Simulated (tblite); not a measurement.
# CH6GaInO (SMILES [CH3][GaH][O][InH2]): GFN2-xTB (GBe ε = 46.7, born kernel p16)

Aim: the energy difference between two shapes of CH6GaInO at GFN2-xTB (GBe ε = 46.7, born kernel p16), from 2 runs. 

Program for the calculation: tblite 0.8.0.

4 further runs of the same task are left out: 4 set aside as unsound or not needed.

## (1) The molecule

CH6GaInO: 10 atoms, total charge 0, spin state singlet. As SMILES, `[CH3][GaH][O][InH2]`. Geometry: a GFN2-xTB relaxation, a rough one for these elements and not checked as a minimum. This is one conformer, not always the lowest.

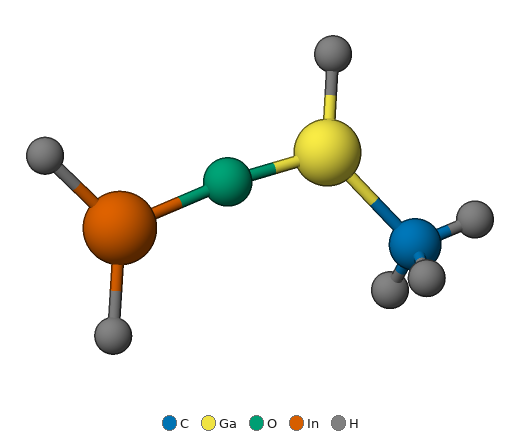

The structure, seen from a chosen angle (carbon blue, gallium yellow, oxygen teal, indium orange, hydrogen grey).

## (2) The energy at GFN2-xTB (GBe ε = 46.7, born kernel p16)

script.py reads:

```python
"""GFN2-xTB single point with ASE"""
import json
import numpy as np
from ase import Atom, Atoms
from tblite.ase import TBLite
from ase.units import Hartree
from ase.units import Debye

molecule = Atoms([
    Atom("C", (-0.420620, 2.111430, 0.249440)),
    Atom("Ga", (-0.682990, 0.227030, 0.960160)),
    Atom("O", (0.071310, -1.096600, 0.112090)),
    Atom("In", (0.973040, -2.436480, -0.994370)),
    Atom("H", (-0.788310, 2.160760, -0.778110)),
    Atom("H", (-0.936860, 2.861130, 0.848390)),
    Atom("H", (0.647860, 2.340700, 0.234960)),
    Atom("H", (-1.485600, -0.288650, 2.202850)),
    Atom("H", (1.671730, -1.846340, -2.431500)),
    Atom("H", (0.950440, -4.032970, -0.403920)),
])
start = molecule.get_positions()

molecule.calc = TBLite(method="GFN2-xTB", charge=0, solvation=("gbe", 46.7, "p16"))
print(f"Potential energy: {molecule.get_potential_energy() / Hartree:.6f} Eh")
print(f"Dipole: {np.linalg.norm(molecule.get_dipole_moment()) / Debye:.4f} D")
print("Charges:", np.round(molecule.get_charges(), 4))
json.dump(dict(energy=molecule.get_potential_energy(), forces=molecule.get_forces().tolist(), dipole=molecule.get_dipole_moment().tolist(), charges=molecule.get_charges().tolist(),
               symbols=molecule.get_chemical_symbols(), start=start.tolist(), final=molecule.positions.tolist()), open("results.json", "w"))
```

Command:

```bash
python script.py
```

Output:

```text
------------------------------------------------------------
  cycle        total energy    energy error   density error
------------------------------------------------------------
      1     -11.42051003224  -1.1493801E+01   7.3478688E-01
      2     -11.66099997250  -2.4048994E-01   4.3798982E-01
      3     -11.65537818573   5.6217868E-03   1.2483142E-01
      4     -11.67516750915  -1.9789323E-02   7.3458785E-02
      5     -11.67680514718  -1.6376380E-03   1.9129759E-02
      6     -11.67689530745  -9.0160265E-05   1.1842933E-02
      7     -11.67691698034  -2.1672892E-05   2.5183736E-03
      8     -11.67692796112  -1.0980778E-05   5.8045905E-04
      9     -11.67692813121  -1.7009557E-07   1.8547407E-04
     10     -11.67692812963   1.5861144E-09   9.0588724E-05
     11     -11.67692813245  -2.8236933E-09   2.2428862E-05
     12     -11.67692813324  -7.8599349E-10   1.1285245E-05
------------------------------------------------------------

 total:                                   0.003 sec
Potential energy: -11.676928 Eh
Dipole: 2.1323 D
Charges: [-0.1544  0.1334 -0.5283  0.3618  0.0971  0.0848  0.0961 -0.0681 -0.0111
 -0.0114]
```

Run time: 0.14 s. Hardware: 1 thread of Arm Neoverse V2, shared host.

## (3) The distorted shape at the same level

run.py reads:

```python
import json
import numpy as np
from ase import Atoms
from tblite.ase import TBLite
from ase.units import Hartree
from ase.units import Debye

system = Atoms(
    symbols=["C", "Ga", "O", "In", "H", "H", "H", "H", "H", "H"],
    positions=[
        [-0.465659, 2.138539, 0.265715],
        [-0.771881, 0.260566, 1.023855],
        [0.108417, -1.089815, 0.154790],
        [0.986838, -2.452176, -1.027871],
        [-0.779894, 2.068282, -0.768457],
        [-0.930687, 2.807450, 0.943787],
        [0.558112, 2.378002, 0.253535],
        [-1.566201, -0.256951, 2.181364],
        [1.766294, -1.852626, -2.509703],
        [0.900267, -4.015565, -0.379384],
    ],
)
start = system.get_positions()

system.calc = TBLite(method="GFN2-xTB", charge=0, solvation=("gbe", 46.7, "p16"))
print(f"E: {system.get_potential_energy() / Hartree:.6f} Eh")
print(f"Dipole: {np.linalg.norm(system.get_dipole_moment()) / Debye:.4f} D")
print("Charges:", np.round(system.get_charges(), 4))
json.dump(dict(energy=system.get_potential_energy(), forces=system.get_forces().tolist(), dipole=system.get_dipole_moment().tolist(), charges=system.get_charges().tolist(),
               symbols=system.get_chemical_symbols(), start=start.tolist(), final=system.positions.tolist()), open("results.json", "w"))
```

Command:

```bash
python run.py
```

Output:

```text
------------------------------------------------------------
  cycle        total energy    energy error   density error
------------------------------------------------------------
      1     -11.40928223292  -1.1491744E+01   7.3348547E-01
      2     -11.65104717310  -2.4176494E-01   4.3581637E-01
      3     -11.64504802915   5.9991440E-03   1.3998198E-01
      4     -11.66641659819  -2.1368569E-02   7.3819818E-02
      5     -11.66779541220  -1.3788140E-03   1.9506464E-02
      6     -11.66784279851  -4.7386309E-05   1.1399303E-02
      7     -11.66787201970  -2.9221194E-05   2.6482782E-03
      8     -11.66788830578  -1.6286074E-05   5.6300672E-04
      9     -11.66788833347  -2.7697883E-08   2.1021572E-04
     10     -11.66788836166  -2.8181582E-08   1.2155491E-04
     11     -11.66788837182  -1.0163767E-08   2.0210261E-05
     12     -11.66788837215  -3.2593839E-10   1.1339962E-05
------------------------------------------------------------

 total:                                   0.003 sec
E: -11.667888 Eh
Dipole: 1.5352 D
Charges: [-0.1678  0.1398 -0.5547  0.3455  0.1036  0.0929  0.0975 -0.0434 -0.0186
  0.0051]
```

Wall time 0.14 s (1 thread of Arm Neoverse V2, shared host).

## (4) What came out

At GFN2-xTB (GBe ε = 46.7, born kernel p16):

| quantity | value |
| --- | --- |
| first shape: total energy | -11.67693 Eh |
| first shape: dipole moment | 2.13 D |
| first shape: largest force on an atom | 0.431 eV/Å |
| distorted shape: total energy | -11.66789 Eh |
| distorted shape: dipole moment | 1.54 D |
| distorted shape: largest force on an atom | 1.727 eV/Å |
| energy change with the atoms displaced | 0.246 eV |

In words: With the atoms displaced the energy rises by 0.25 eV (23.7 kJ/mol). The first shape isn't relaxed at this level, so the change isn't measured from a minimum. The largest force (first shape) is 0.43 eV/Å: the shape isn't a stationary point for this species at this level.
